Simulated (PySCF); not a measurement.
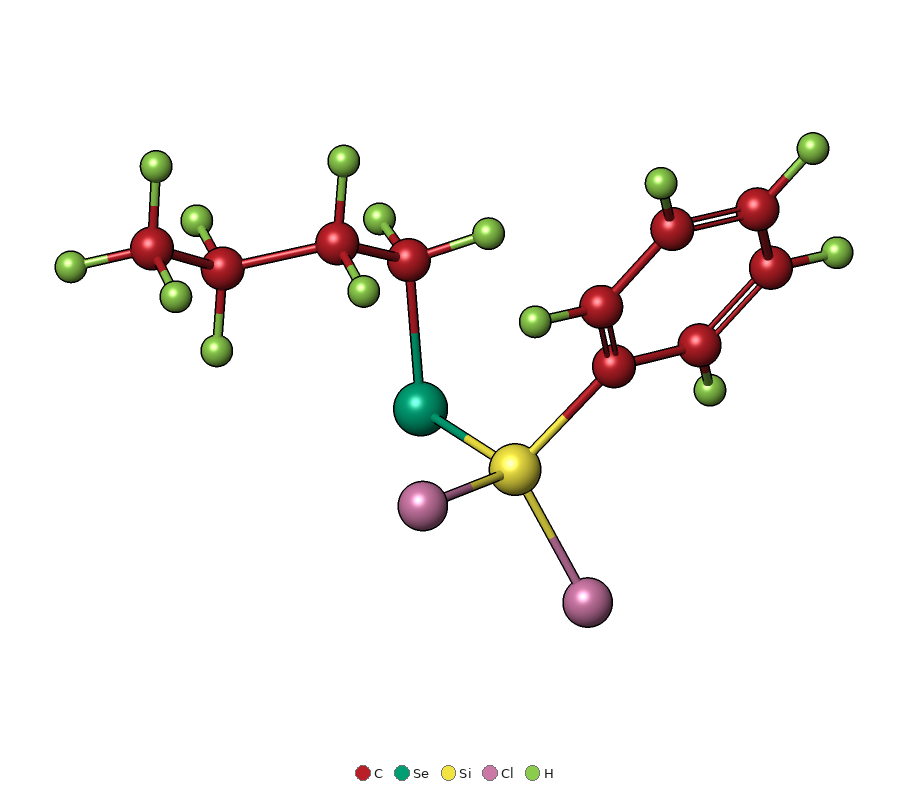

Simulated data, not a measurement (program: PySCF).

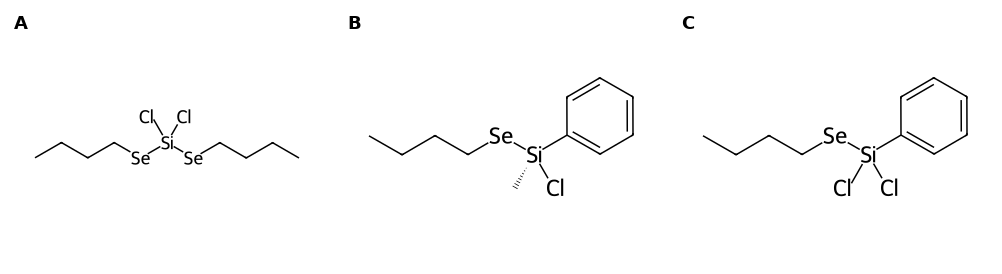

Question: The first picture shows one of the molecules drawn in the second. Which?

Answer: C, `CCCC[Se][Si](Cl)(Cl)c1ccccc1`.

Time and hardware: 3 timed runs behind this (inputs of 28 to 31 atoms) took 2.8 to 4.4 min of wall time each, on 2 to 4 threads of Arm Neoverse V1 or Intel Xeon 6975P-C. The hosts were shared, so the times are rough.
